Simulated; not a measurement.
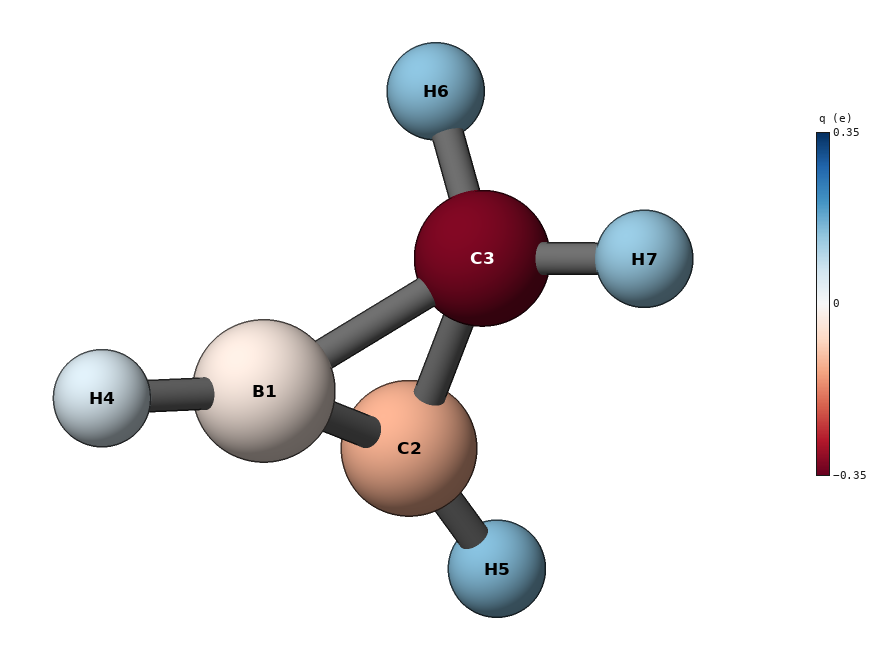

Atoms are coloured by their Mulliken charges. Charge 0, doublet. The computed structure is the end point of a PBE0-D4/def2-TZVP optimisation. No frequency run is at hand to confirm it as a minimum. Level of theory: UKS PBE0-D4/def2-TZVP.

Give the Mulliken charges atom by atom.

```tsv
atom	value (e)
B1	−0.03
C2	−0.13
C3	−0.33
H4	0.05
H5	0.15
H6	0.15
H7	0.13
```

Mulliken values depend strongly on the basis set and can even reverse the polarity of a bond.

Cost: the PBE0-D4/def2-TZVP run behind this (7 atoms in its input) needed 19 s of wall time on 2 threads of Arm Neoverse V2. The host was shared with other jobs. The program was a development build.
